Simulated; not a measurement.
# FeI3: single-point calculation (part 1 of 3)

System: FeI3 (Pm-3m, 4 atoms in the cell).
Method: DFT LDA+U+J, spin-orbit coupling, plane waves, PAW, U = 2 eV, J = 0.7 eV on Fe atom 1 d.

The structure was built on a prototype by a generator; it need not be a known phase. It belongs to a series of runs on one base structure; here: spin-orbit coupling, direction held. Figures and captions count atoms from 1; the log counts them from 0 in places.

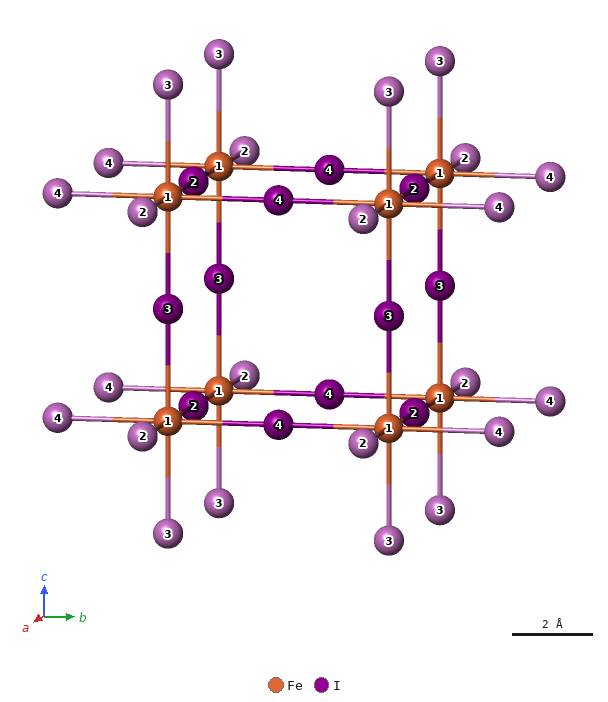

**Figure 1.** The structure (ball-and-stick view of the cell of the calculation, seen slightly off an axis; neighbours outside the cell are drawn fainter; atoms are numbered from 1 in the order of the input). An atom can appear more than once, as a periodic image.

Results in brief:

- outcome: converged
- space group (tolerance 0.01 Å): Pm-3m (221)
- electrons treated: 67
- free energy: −26494.5537 eV
- Fermi energy: 2.541 eV
- gap on the k-point mesh: none (metallic)
- net moment of the cell: 4.06 μB
- integrated absolute moment: 4.07 μB
- pressure: −3.61 GPa
- largest force (length of the vector): under 0.001 eV/Å
- hardware: 2 threads of AMD EPYC (Zen 5), 16 GiB of memory available, shared host
- wall time: 48 s (CPU time 94 s)
- peak memory: 1.4 GiB

Remarks:

Notes on the run: the SCF threshold is looser than advised for the printed stress.

Input file:
```yaml
crystal:
  lattice:
    - [5.72768322, 0.0, 0.0]
    - [0.0, 5.72768322, 0.0]
    - [0.0, 0.0, 5.72768322]
  atoms:
    - { symbol: Fe, position: [0.0, 0.0, 0.0], spin: 5.0, spin_axis: [0.0, 0.0, 1.0] }
    - { symbol: I, position: [0.5, 0.0, 0.0] }
    - { symbol: I, position: [0.0, 0.0, 0.5] }
    - { symbol: I, position: [0.0, 0.5, 0.0] }
basis:
  ecutwfc: 420
  ecutrho_ratio: 4
kpoints:
  mp_grid: { grid: [4, 4, 4] }
hamiltonian:
  xc: lda
  hubbard:
    sites:
      - { site: 0, l: d, u: 2.0, j: 0.7, starting_ns: [{ occupation_matrix: s0 }] }
    occupation_matrices:
      s0:
        spinor_matrix:
          - [[0.97, 0.0], [0.0, 0.0], [0.0, 0.0], [0.0, 0.0], [0.0, 0.0], [0.0, 0.0], [0.0, 0.0], [0.0, 0.0], [0.0, 0.0], [0.0, 0.0]]
          - [[0.0, 0.0], [0.97, 0.0], [0.0, 0.0], [0.0, 0.0], [0.0, 0.0], [0.0, 0.0], [0.0, 0.0], [0.0, 0.0], [0.0, 0.0], [0.0, 0.0]]
          - [[0.0, 0.0], [0.0, 0.0], [0.97, 0.0], [0.0, 0.0], [0.0, 0.0], [0.0, 0.0], [0.0, 0.0], [0.0, 0.0], [0.0, 0.0], [0.0, 0.0]]
          - [[0.0, 0.0], [0.0, 0.0], [0.0, 0.0], [0.97, 0.0], [0.0, 0.0], [0.0, 0.0], [0.0, 0.0], [0.0, 0.0], [0.0, 0.0], [0.0, 0.0]]
          - [[0.0, 0.0], [0.0, 0.0], [0.0, 0.0], [0.0, 0.0], [0.97, 0.0], [0.0, 0.0], [0.0, 0.0], [0.0, 0.0], [0.0, 0.0], [0.0, 0.0]]
          - [[0.0, 0.0], [0.0, 0.0], [0.0, 0.0], [0.0, 0.0], [0.0, 0.0], [0.02, 0.0], [0.0, 0.0], [0.0, 0.0], [0.0, 0.0], [0.0, 0.0]]
          - [[0.0, 0.0], [0.0, 0.0], [0.0, 0.0], [0.0, 0.0], [0.0, 0.0], [0.0, 0.0], [0.02, 0.0], [0.0, 0.0], [0.0, 0.0], [0.0, 0.0]]
          - [[0.0, 0.0], [0.0, 0.0], [0.0, 0.0], [0.0, 0.0], [0.0, 0.0], [0.0, 0.0], [0.0, 0.0], [0.02, 0.0], [0.0, 0.0], [0.0, 0.0]]
          - [[0.0, 0.0], [0.0, 0.0], [0.0, 0.0], [0.0, 0.0], [0.0, 0.0], [0.0, 0.0], [0.0, 0.0], [0.0, 0.0], [0.02, 0.0], [0.0, 0.0]]
          - [[0.0, 0.0], [0.0, 0.0], [0.0, 0.0], [0.0, 0.0], [0.0, 0.0], [0.0, 0.0], [0.0, 0.0], [0.0, 0.0], [0.0, 0.0], [0.02, 0.0]]
    ns_hold: { iters: 8 }
scf:
  occupations: { method: gaussian, width: 0.05 }
  lower_state_search: "off"
  max_iter: 150
output:
  forces: true
  stress: true
  eigenvalues: true
  populations: true
  hubbard: { sites: [{ site: 0, l: d }] }
magnetization:
  noncollinear: true
  spin_orbit: true
  spin_locking: { lock_directions: true }
```

Command:
```bash
dft run input.yaml --threads 2 --pin off --max-ram 3072MiB --backend cpu --events-out ev --progress --plain --runs-dir out
```

Log:
```
Warning: output.stress: scf.convergence.dr2_threshold = 1e-7 eV (the SCF's general default) is looser than the 4e-10 eV advised for a printed stress (1e-10 eV for each atom of the cell: 4). What an SCF threshold leaves in a stress goes as its square root, and in the free energy as the threshold itself, and one threshold admits the most on a small cell: of the crystals measured, under no hybrid functional and no lock of the moments, on runs that ended without the residual-converged pass, on stresses that held no estimate of that error, the worst erred by over 100 MPa in a component at 1e-7 eV an atom and by under 5 at 1e-10. Set scf.convergence.dr2_threshold to 4e-10 eV or tighter. The threshold is an SCF's pass mark: one that does not reach it within its budget of iterations ends unconverged, or closes short of it on a stop that the run arms, and scf.convergence.dr2_threshold's page says what that costs each kind of run
Warning: output.stress: the lock of the moments that magnetization.spin_locking holds to the close lets an SCF meet its threshold on dr2 anywhere within the lock's freeze window, and the stress can move with the moments there: no threshold on dr2 bounds that. The window is the square root of the freeze energy over magnetization.spin_locking.lambda. Set magnetization.spin_locking.freeze_energy_tol to 1e-7 of magnetization.spin_locking.lambda or tighter (1e-7 eV at magnetization.spin_locking.lambda's default), and hold the SCF's own gates tight with it: the threshold on dr2 and, on a non-collinear run, whose gate on the magnetisation can be let go, scf.convergence.magnetization_residual_energy_tol, under 2e-7 eV over the cell's volume in cubic angstroms (a run under these bars is not thereby shown to hold its stress)
Fe: projections on atomic orbitals take those of the free atom [Ne] 3s2 3p6 3d6 4s2, of charge +0.00 (hamiltonian.pseudopotentials.projection_atoms); the dataset's partial waves leave at most 1.4e-9 of an orbital's norm unspanned inside its sphere
I: projections on atomic orbitals take those of the free atom [Kr] 4d10 5s2 5p5, of charge +0.00 (hamiltonian.pseudopotentials.projection_atoms); the dataset's partial waves leave at most 1.7e-7 of an orbital's norm unspanned inside its sphere
Engine: dft, x86_64-unknown-linux-gnu
Pseudopotentials: kind: paw_fr
Pseudopotential: Fe, paw_fr, valence charge 16, recommended cutoff 420 eV (normal), Fe.paw#standard-fr
Pseudopotential: I, paw_fr, valence charge 17, recommended cutoff 420 eV (normal), I.paw#standard-fr
Functional definition: SPW92
  exchange = slater_x
  correlation = pw_c
Crystal: 4 atoms, lattice volume = 187.904 Å³
Basis set: ecut = 420 eV, 3743 PW (Γ)
Bands: 82, of which v1, the nominal top of the filled ones, is band 67 counted from 1 (66 counted from 0)
Symmetry: 8 space group operations + 8 with time reversal
Magnetic group: BNS 123.345 (UNI 1005), of the structure as read, at distance tolerance 5.7e-5 Å
k-points: 18 of 64
Projection manifold: j_resolved (fully-relativistic pseudo-atomic orbitals)
Non-local potential: Fe, projectors of the file, l = 0: 3, l = 1: 4, l = 2: 6, l = 3: 2
Non-local potential: I, projectors of the file, l = 0: 2, l = 1: 4, l = 2: 4, l = 3: 4
PAW form: soft (Blöchl's): semilocal exchange-correlation on the pseudo side does not see the compensation charge
PAW frozen core: Fe, regenerated for the run's functional, and the local potential with it (the file was generated under x = pbe(κ = 0.804, μ = 0.2195149727645171), c = pbe(β = 0.06672455060314922))
PAW frozen core: I, regenerated for the run's functional, and the local potential with it (the file was generated under x = pbe(κ = 0.804, μ = 0.2195149727645171), c = pbe(β = 0.06672455060314922))
PAW one-centre angular grid: Fe, 590 points (default); XC on 64 Gauss nodes
PAW one-centre angular grid: I, 590 points (default); XC on 64 Gauss nodes
Initial density: superposition of atomic densities (chi_scale 0.1, normalization cell, long waves kept (reshape's long-wave potential 0.02 eV rms))
Starting moments: Σ|m| = 5 μB on 1 of 4 sites
Initial wavefunctions: pseudopotential atomic-orbital guess
Functional: x = slater, c = lda
```
